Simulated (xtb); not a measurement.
# Geometry relaxation, with input and output: C₄H₇B (charge +1) (part 1 of 4)

C₄H₇B, charge +1, multiplicity 2, computed with GFN-FF (xtb 6.7.1).

The geometry: force field.

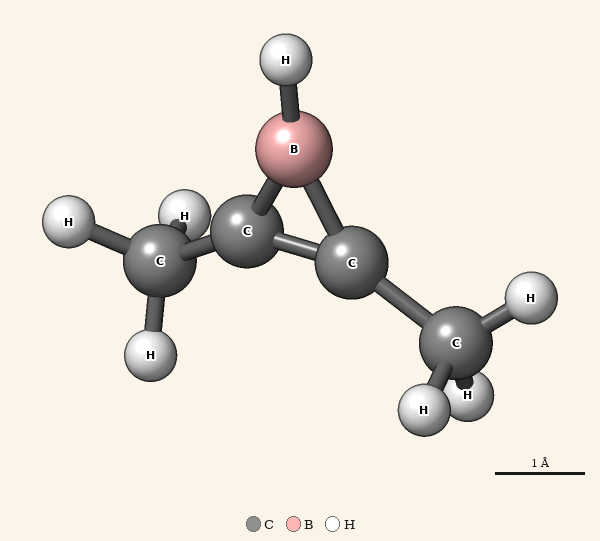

Figure 1. The input geometry (ball-and-stick view, seen at a tilt).

**Summary**

| quantity | value |
| --- | --- |
| outcome | converged |
| total energy | −0.602266 hartree |
| dispersion energy | −0.004583 hartree |
| hardware | 1 thread of Arm Neoverse V2, 24 GiB of memory available, shared host |
| peak memory | 0.074 GiB |

**The input (input.xyz)**
```
12
C4H7B
C     -1.72880     0.94340     0.20820
C     -0.33450     0.63450     0.24140
C      0.66810    -0.28010    -0.05190
C      1.19460    -1.60300    -0.55840
B      1.07150     1.01580     0.56900
H     -2.02650     1.66530     1.05060
H     -2.35790     0.06420     0.26070
H     -1.96130     1.53170    -0.76120
H      1.12940    -2.33080     0.31910
H      2.14110    -1.53840    -0.96530
H      0.39890    -1.94720    -1.31670
H      1.88250     1.78930     1.03840
```

Launch command:
```bash
xtb input.xyz --gfnff -c 1 --uhf 1 --dipole -o tight | tee xtb.out
```

**Log**
```
* xtb version 6.7.1
   ID    Z sym.   atoms
    1    6 C      1-4
    2    5 B      5
    3    1 H      6-12

           -------------------------------------------------
          |                Calculation Setup                |
           -------------------------------------------------

          program call               : xtb input.xyz --gfnff -c 1 --uhf 1 --dipole -o tight
          coordinate file            : input.xyz
          omp threads                :                     1

          ==================== Thresholds ====================
          CN  :   150.00000
          rep :   500.00000
          disp:  2500.00000
          HB1 :   250.00000
          HB2 :   450.00000

          Pauling EN used:
          Z : 1  EN :  2.20
          Z : 5  EN :  2.04
          Z : 6  EN :  2.55
          electric field strengths (au): 0.000

           -------------------------------------------------
          |           Force Field Initialization            |
           -------------------------------------------------

          distances ...
          ----------------------------------------
          generating topology and atomic info file ...
          pair mat ...
          computing topology distances matrix with Floyd-Warshall algo ...
          making topology EEQ charges ...
          #fragments for EEQ constrain: 1
          ----------------------------------------
          generating topology and atomic info file ...
          pair mat ...
          computing topology distances matrix with Floyd-Warshall algo ...
          making topology EEQ charges ...
          #fragments for EEQ constrain: 1
          rings ...
          # BATM   66
          # H in HB   7

  atom   neighbors  erfCN metchar sp-hybrid imet pi  qest     coordinates
    1  C       4    3.47   0.00         3    0    0  -0.080   -3.266959    1.782768    0.393441
    2  C       3    2.79   0.00         2    0    1   0.048   -0.632113    1.199031    0.456180
    3  C       3    2.79   0.00         2    0    1   0.048    1.262526   -0.529312   -0.098077
    4  C       4    3.47   0.00         3    0    0  -0.080    2.257467   -3.029231   -1.055223
    5  B       3    2.75   0.03         2    0    1   0.031    2.024842    1.919584    1.075254
    6  H       1    0.96   0.01         0    0    0   0.148   -3.829530    3.146961    1.985346
    7  H       1    0.97   0.00         0    0    0   0.148   -4.455785    0.121320    0.492652
    8  H       1    0.96   0.01         0    0    0   0.148   -3.706320    2.894494   -1.438460
    9  H       1    0.96   0.01         0    0    0   0.148    2.134257   -4.404574    0.603012
   10  H       1    0.98   0.00         0    0    0   0.148    4.046093   -2.907155   -1.824153
   11  H       1    0.96   0.01         0    0    0   0.148    0.753812   -3.679675   -2.488202
   12  H       1    0.94   0.02         0    0    0   0.144    3.557409    3.381287    1.962292

          #atoms :   12
          #bonds :   12
          #angl  :   21
          #tors  :   24
          #nmol  :   1
          #optfrag :   1
           -------------------------------------------------
          |                   G F N - F F                   |
          |          A general generic force-field          |
          |                  Version 1.0.3                  |
           -------------------------------------------------
          Number of HB bonds (bound hydrogen)     7
          Number of HB bonds (unbound hydrogen)   0
          Number of XB bonds                      0

 E+G (total)                   0 d,  0 h,  0 min,  0.000 sec
 distance/D3 list               ...        0 min,  0.000 sec (  1.301%)
 non bonded repulsion           ...        0 min,  0.000 sec (  6.989%)
 dCN                            ...        0 min,  0.000 sec (  4.196%)
 EEQ energy and q               ...        0 min,  0.000 sec ( 15.174%)
 D3                             ...        0 min,  0.000 sec ( 11.598%)
 EEQ gradient                   ...        0 min,  0.000 sec (  3.211%)
 bonds                          ...        0 min,  0.000 sec (  8.713%)
 bend and torsion               ...        0 min,  0.000 sec ( 17.126%)
 bonded ATM                     ...        0 min,  0.000 sec (  5.161%)
 HB/XB (incl list setup)        ...        0 min,  0.000 sec ( 16.591%)

         :::::::::::::::::::::::::::::::::::::::::::::::::::::
         ::                     SUMMARY                     ::
         :::::::::::::::::::::::::::::::::::::::::::::::::::::
         :: total energy              -0.579609884390 Eh    ::
         :: gradient norm              0.146981044478 Eh/a0 ::
         ::.................................................::
         :: bond energy               -2.039814837380 Eh    ::
         :: angle energy               0.048473437511 Eh    ::
         :: torsion energy             0.001129193442 Eh    ::
         :: repulsion energy           0.065319531922 Eh    ::
         :: electrostat energy         1.349528869283 Eh    ::
         :: dispersion energy         -0.004362118861 Eh    ::
         :: HB energy                  0.000000000000 Eh    ::
         :: XB energy                  0.000000000000 Eh    ::
         :: bonded atm energy          0.000116039693 Eh    ::
         :: external energy            0.000000000000 Eh    ::
         :: add. restraining           0.000000000000 Eh    ::
         :: total charge               1.000000000000 e     ::
         :::::::::::::::::::::::::::::::::::::::::::::::::::::

      -----------------------------------------------------------
     |                   =====================                   |
     |                        A N C O P T                        |
     |                   =====================                   |
     |               Approximate Normal Coordinate               |
     |                Rational Function Optimizer                |
      -----------------------------------------------------------

          ...................................................
          :                      SETUP                      :
          :.................................................:
          :   optimization level             tight          :
          :   max. optcycles                   200          :
          :   ANC micro-cycles                  20          :
          :   degrees of freedom                30          :
          :.................................................:
          :   RF solver                   davidson          :
          :   write xtbopt.log                true          :
          :   linear?                        false          :
          :   energy convergence         0.1000000E-05 Eh   :
          :   grad. convergence          0.8000000E-03 Eh/α :
          :   maximum RF displ.          1.0000000          :
          :   Hlow (freq-cutoff)         0.1000000E-01      :
          :   Hmax (freq-cutoff)         5.0000000          :
          :   S6 in model hess.         20.0000000          :
          ...................................................

generating ANC from exact Hessian ...
Using GFN-FF Lindh-Hessian
 Shifting diagonal of input Hessian by    8.6593933298187223E-003
 Lowest  eigenvalues of input Hessian
    0.000000    0.000000    0.000000    0.000000    0.000000    0.000000
    0.010000    0.010580    0.014122    0.033376    0.060590    0.085657
    0.094899    0.111929    0.120309    0.162764    0.180073    0.205987
 Highest eigenvalues
    1.605918    1.717715    2.027095    2.416279    4.487205   14.813028

........................................................................
.............................. CYCLE    1 ..............................
........................................................................
     iter. time                 ...        0 min,  0.000 sec
 * total energy  :    -0.5796099 Eh     change        0.0000000E+00 Eh
   gradient norm :     0.1469810 Eh/α   predicted     0.0000000E+00 (   0.00%)
   displ. norm   :     0.1669266 α      lambda       -0.1764029E-01
   maximum displ.:     0.1007916 α      in ANC's #16, #25, #4, ...

........................................................................
.............................. CYCLE    2 ..............................
........................................................................
     iter. time                 ...        0 min,  0.000 sec
 * total energy  :    -0.5921317 Eh     change       -0.1252177E-01 Eh
   gradient norm :     0.0643750 Eh/α   predicted    -0.9065918E-02 ( -27.60%)
   displ. norm   :     0.1564424 α      lambda       -0.6190662E-02
   maximum displ.:     0.0902160 α      in ANC's #4, #16, #9, ...

........................................................................
.............................. CYCLE    3 ..............................
........................................................................
     iter. time                 ...        0 min,  0.000 sec
 * total energy  :    -0.5955902 Eh     change       -0.3458586E-02 Eh
   gradient norm :     0.0178689 Eh/α   predicted    -0.3171087E-02 (  -8.31%)
   displ. norm   :     0.1064442 α      lambda       -0.7430711E-03
   maximum displ.:     0.0878952 α      in ANC's #4, #3, #9, ...

........................................................................
.............................. CYCLE    4 ..............................
........................................................................
     iter. time                 ...        0 min,  0.000 sec
 * total energy  :    -0.5961967 Eh     change       -0.6064964E-03 Eh
   gradient norm :     0.0145668 Eh/α   predicted    -0.3757467E-03 ( -38.05%)
   displ. norm   :     0.3319341 α      lambda       -0.1604449E-02
   maximum displ.:     0.2963754 α      in ANC's #4, #2, #12, ...

........................................................................
.............................. CYCLE    5 ..............................
........................................................................
     iter. time                 ...        0 min,  0.000 sec
 * total energy  :    -0.5971954 Eh     change       -0.9986718E-03 Eh
   gradient norm :     0.0180658 Eh/α   predicted    -0.8906235E-03 ( -10.82%)
   displ. norm   :     0.3424971 α      lambda       -0.1139336E-02
   maximum displ.:     0.3057653 α      in ANC's #4, #3, #12, ...

........................................................................
.............................. CYCLE    6 ..............................
........................................................................
     iter. time                 ...        0 min,  0.000 sec
 * total energy  :    -0.5978938 Eh     change       -0.6983765E-03 Eh
   gradient norm :     0.0193422 Eh/α   predicted    -0.6364843E-03 (  -8.86%)
   displ. norm   :     0.3274870 α      lambda       -0.1091537E-02
   maximum displ.:     0.3168202 α      in ANC's #4, #5, #1, ...

........................................................................
.............................. CYCLE    7 ..............................
........................................................................
     iter. time                 ...        0 min,  0.000 sec
 * total energy  :    -0.5987976 Eh     change       -0.9038081E-03 Eh
   gradient norm :     0.0165810 Eh/α   predicted    -0.6043039E-03 ( -33.14%)
   displ. norm   :     0.4303377 α      lambda       -0.1808285E-02
   maximum displ.:     0.4051473 α      in ANC's #4, #5, #11, ...

........................................................................
.............................. CYCLE    8 ..............................
........................................................................
     iter. time                 ...        0 min,  0.000 sec
 * total energy  :    -0.5999729 Eh     change       -0.1175334E-02 Eh
   gradient norm :     0.0098143 Eh/α   predicted    -0.1071588E-02 (  -8.83%)
   displ. norm   :     0.3103585 α      lambda       -0.5303350E-03
   maximum displ.:     0.2957205 α      in ANC's #4, #5, #2, ...

........................................................................
.............................. CYCLE    9 ..............................
........................................................................
     iter. time                 ...        0 min,  0.000 sec
 * total energy  :    -0.6003292 Eh     change       -0.3563019E-03 Eh
   gradient norm :     0.0080500 Eh/α   predicted    -0.2907124E-03 ( -18.41%)
   displ. norm   :     0.1425927 α      lambda       -0.2729594E-03
   maximum displ.:     0.1183516 α      in ANC's #4, #6, #2, ...

........................................................................
.............................. CYCLE   10 ..............................
........................................................................
     iter. time                 ...        0 min,  0.000 sec
 * total energy  :    -0.6004826 Eh     change       -0.1533866E-03 Eh
   gradient norm :     0.0047933 Eh/α   predicted    -0.1392542E-03 (  -9.21%)
   displ. norm   :     0.1257404 α      lambda       -0.8826264E-04
   maximum displ.:     0.1102454 α      in ANC's #4, #2, #1, ...
```

Run time: the xtb run behind this (12 atoms in its input) took 0.02 s (wall time) on one thread of Arm Neoverse V2. The machine was shared, so the time is rough.
